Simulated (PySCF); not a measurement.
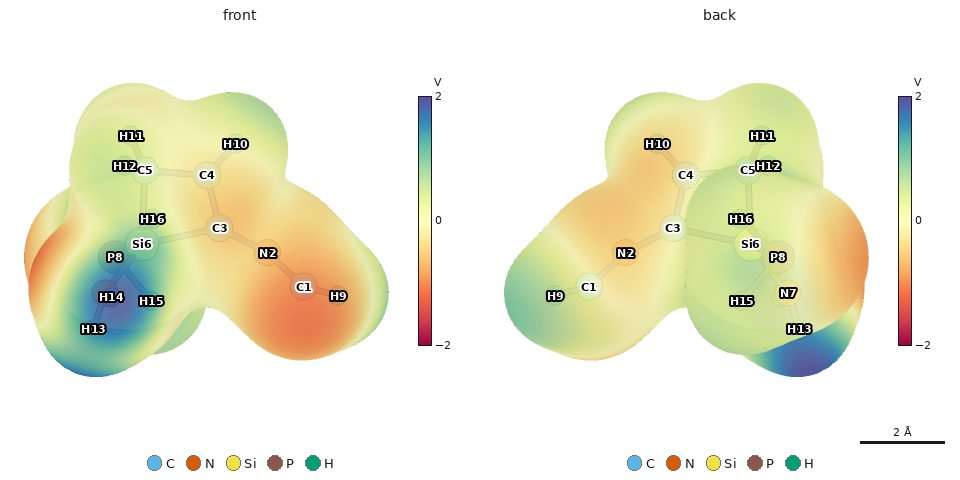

*C₄H₈N₂PSi (doublet). The molecular electrostatic potential painted on the density surface at 0.002 e/bohr³, seen from the front and from behind; red is negative and blue positive.*

Geometry: GFN2-xTB.

Level of theory: UKS B3LYP, pcH-1 on C H N P Si, non-relativistic, mean-field spin-orbit, GIAO in PySCF.

The calculation's input:

```
{"job": {"kind": "epr", "basis": "pcH-1"}, "charge": 0, "multiplicity": 2}
C      2.997379     1.032408    -0.750158
N      1.987222     0.894647    -0.084969
C      0.981941     0.201418     0.369147
C      0.718834    -0.284410     1.621762
C     -0.652526    -0.885129     1.543977
Si    -0.766013    -0.301873    -0.289282
N     -0.956379    -1.553047    -1.453250
P     -2.246975     1.278928    -0.890830
H      3.457366     1.993021    -0.928878
H      1.351034    -0.259400     2.491844
H     -1.357410    -0.455595     2.256852
H     -0.660948    -1.963953     1.697218
H     -1.252327    -1.334882    -2.389636
H     -0.368108    -2.369182    -1.435369
H     -1.403818     1.830729    -1.841410
H     -1.836871     2.185264     0.071571
```

Run with:

```sh
OMP_NUM_THREADS=1 python probes_run.py task.json out
```

> Where is the surface potential most negative and most positive?

The most negative region (about −1.1 V) lies over C1 and N7, the most positive (about +1.9 V) over H13 and H14.

The PySCF run behind this (16 atoms in its input) took 1.9 min (wall time) on one thread of Arm Neoverse V2, with a peak memory of 0.97 GiB. The host was shared, so the time is rough.
